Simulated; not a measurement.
H8N2OSi2 (SMILES N[Si](N)(O)[SiH3])

```xyz
13

N    -0.8832    1.3750   -1.0565
Si    0.2181    0.2769   -0.3574
N     1.1468    1.1685    0.7625
O     0.9706   -0.3311   -1.6989
Si   -0.6840   -1.5176    0.8723
H    -1.4467    1.9802   -0.4846
H    -1.3126    1.1709   -1.9430
H     1.6185    0.7288    1.5344
H     1.5737    2.0447    0.5047
H     1.4983   -1.1210   -1.5791
H    -1.4502   -2.4357   -0.0171
H    -1.6061   -1.0404    1.9410
H     0.3771   -2.3338    1.5366
```

Geometry: PBE0-D4/def2-TZVP.

These are results of RKS PBE0-D4/def2-TZVPP, not measurements.

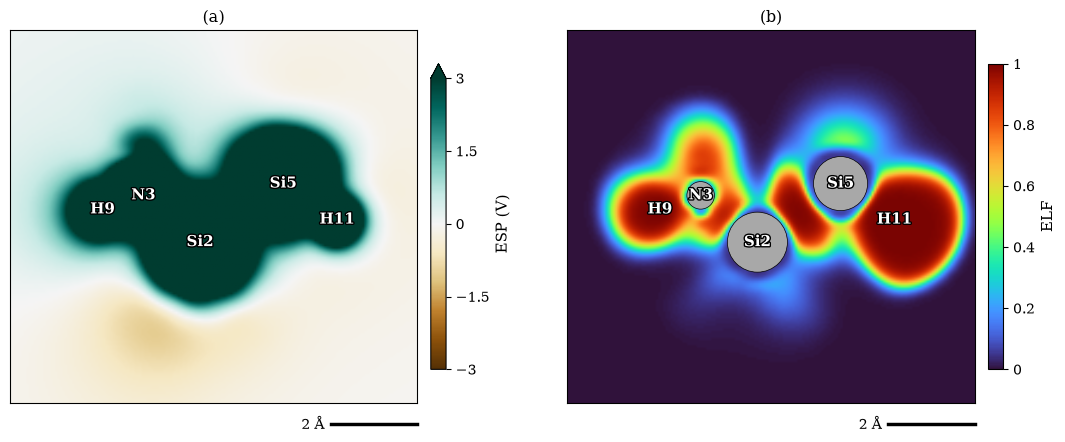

Figure 1. (a) electrostatic potential; (b) ELF on the plane of atoms Si2, Si5 and H11. Grey discs cover the atomic cores in the ELF map.

### Describe what can be read from this map.

Atoms in the plane: Si, N and H. Si–N (1.71 Å): the ELF peaks at about 0.90 between the atoms, as expected for a shared but strongly polarised pair. Si–Si (2.35 Å): the ELF peaks at about 1 between the atoms, as expected for localised, covalent bonding. N–H (1.01 Å): the ELF climbs to about 1 towards the hydrogen, as it does in any bond to H: an ordinary covalent bond to hydrogen. Si–H (1.49 Å): the ELF climbs to about 1 towards the hydrogen. In this plane, outside the dense part of the molecule, the potential is most negative (−1.0 V) near N1, which lies off the plane.

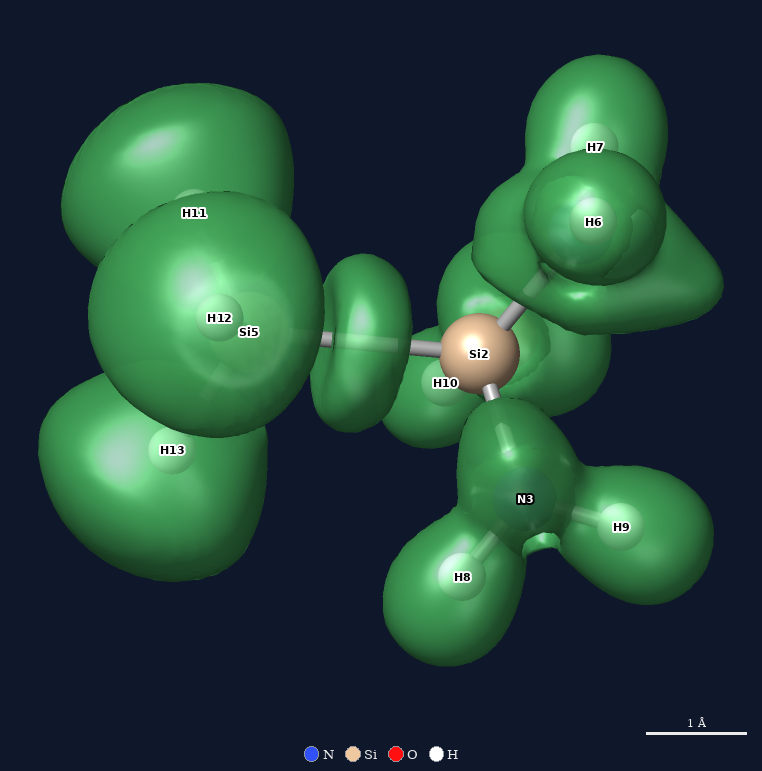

Figure 2. Isosurface of the electron localisation function at 0.75 (green), seen across its widest extent. Core shells and regions of very low density are left out.

### Identify the bonds, lone pairs and shells in this picture.

The ELF exceeds this value in one region between bonded Si–Si atoms (shared pairs), three regions around hydrogen nuclei, two joined regions spread over several atoms (H, N), in which their bonds and any lone pairs are merged and one joined region spread over several atoms (H, O), in which their bonds and any lone pairs are merged.


Si–O (1.65 Å): the ELF peaks at about 0.90 between the atoms (a polar covalent bond).

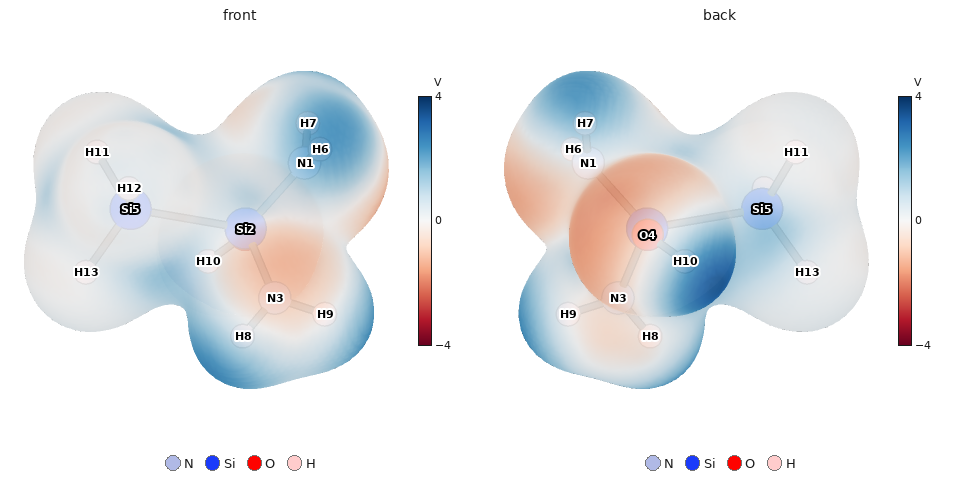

Figure 3. The electrostatic potential painted on the density surface at 0.004 e/bohr³, seen from the front and from behind; the colour scale runs from red (negative) to blue (positive).

### Which sites attract a positive test charge, and which a negative one?

A positive charge is drawn to the negative regions and a negative charge to the positive ones. The most negative region (about −1.7 V) lies over O4, the most positive (about +3.2 V) over H10. O4 is a likely acceptor of a hydrogen bond.

Time and hardware: the PBE0-D4/def2-TZVPP single point behind this (13 atoms in its input) needed 4.1 s of wall time on 4 threads of Arm Neoverse V2. Command: `dft run in.yaml --threads 4 --pin off --events-out ev --progress --plain --max-ram 10444MiB`. The host was shared with other jobs. The program was a development build.
